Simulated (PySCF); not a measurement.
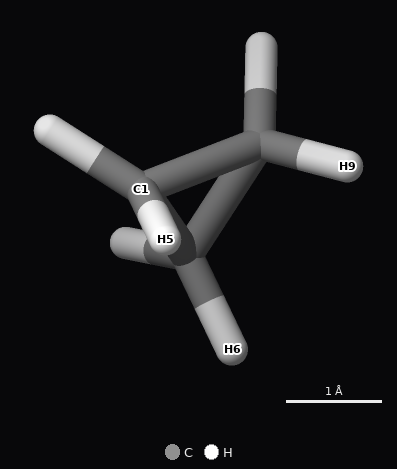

The input geometry (stick view, seen at a tilt; atoms are numbered from 1 in the order of the input).

**NMR shielding calculation, with input and output: C3H6**

System: C3H6 (Cyclopropane), SMILES C1CC1.
Method: GIAO PBE0/pcSseg-1 NMR shielding, non-relativistic, gas phase (PySCF 2.14.0).

The geometry comes from this level: GFN2-xTB, MD frame at 4500 fs, 450 K. Figures and captions count atoms from 1; the log counts them from 0 in places.

The input:
```
{"job": {"kind": "nmr", "xc": "PBE0", "basis": "pcSseg-1", "pop": false}, "charge": 0, "multiplicity": 1}
C      1.104988    -3.634922     0.489016
C     -0.329332    -3.415249     0.938416
C      0.125540    -2.917618    -0.410723
H      1.953345    -3.068920     1.001413
H      1.314593    -4.654892     0.123195
H     -1.017948    -4.277906     0.947363
H     -0.436863    -2.729713     1.749563
H      0.232237    -1.805607    -0.633613
H     -0.308051    -3.405054    -1.193403
```

The first line tells a small driver script what to run in PySCF; the rest is the geometry in Å.

Launch command:
```bash
OMP_NUM_THREADS=1 python <driver script> task.json out
```

Log:
```
coarse grid: 6984 points
cycle   1  E = -117.6808102021  dE =  2.305e-01  |g| = 2.782e-01  |ddm| = 2.422e+00
cycle   2  E = -117.6760994804  dE =  4.711e-03  |g| = 3.231e-01  |ddm| = 4.771e-01
cycle   3  E = -117.7032351898  dE = -2.714e-02  |g| = 1.681e-02  |ddm| = 2.550e-01
cycle   4  E = -117.7032888501  dE = -5.366e-05  |g| = 2.930e-03  |ddm| = 1.477e-02
cycle   5  E = -117.7032905989  dE = -1.749e-06  |g| = 7.600e-04  |ddm| = 3.183e-03
final grid: 65856 points
cycle   6  E = -117.7215895181  dE = -1.643e-05  |g| = 5.754e-03  |ddm| = 1.628e-02
cycle   7  E = -117.7215860284  dE =  3.490e-06  |g| = 6.942e-03  |ddm| = 9.631e-03
cycle   8  E = -117.7215982263  dE = -1.220e-05  |g| = 1.605e-04  |ddm| = 5.125e-03
cycle   9  E = -117.7215982313  dE = -4.929e-09  |g| = 7.621e-05  |ddm| = 2.184e-04
cycle  10  E = -117.7215982325  dE = -1.235e-09  |g| = 2.685e-05  |ddm| = 7.472e-05
cycle  11  E = -117.7215982327  dE = -1.704e-10  |g| = 2.559e-06  |ddm| = 2.196e-05
```

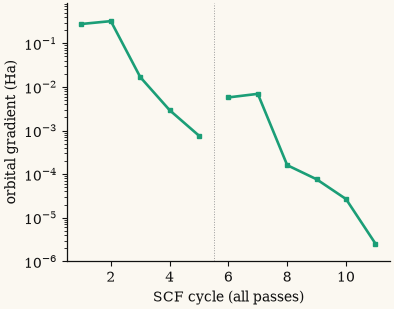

Convergence of the self-consistent field: orbital gradient against the SCF cycle. The dotted line marks the change from a coarse to the final integration grid. The first 5 cycles use a coarse grid, the final grid takes over at cycle 6, and the field converges after 11 cycles in all.

```
converged SCF energy = -117.7215982327

GIAO shielding tensors (ppm)
atom      isotropic    diamagn.    paramagn.     s11        s22        s33       span
  0 C      181.714     253.086     -71.373    156.317    169.365    219.459     63.142
  1 C      185.933     252.119     -66.186    159.387    174.529    223.884     64.497
  2 C      184.791     246.313     -61.523    154.958    177.577    221.837     66.879
  3 H       29.633      29.175       0.457     24.416     25.769     38.713     14.297
  4 H       30.660      26.938       3.723     24.615     26.848     40.519     15.904
  5 H       30.902      28.276       2.626     25.048     26.840     40.817     15.769
  6 H       31.528      32.709      -1.181     25.771     27.566     41.246     15.475
  7 H       29.853      31.504      -1.650     24.537     25.981     39.041     14.505
  8 H       32.970      31.596       1.374     26.821     28.928     43.161     16.340
```

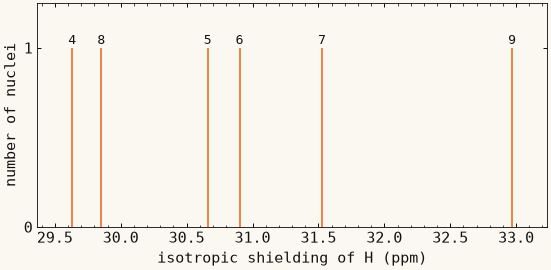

Isotropic shieldings of the hydrogen nuclei in this fixed geometry, labelled by atom number; shielding grows to the right, so chemical shift grows to the left. The least shielded is H4 (29.6 ppm), the most shielded H9 (33.0 ppm).

Results in brief:

```tsv
quantity	value
outcome	converged
total energy	−117.721598 hartree
HOMO	−8.31 eV
LUMO	1.71 eV
dipole moment	0.06 D
isotropic shielding, C	181.7 to 185.9 ppm
isotropic shielding, H	29.6 to 33.0 ppm
hardware	1 CPU thread, shared host
wall time	2.4 s
peak memory	0.43 GiB
```

Hardware: one thread of Arm Neoverse V1. The machine was shared with other jobs.
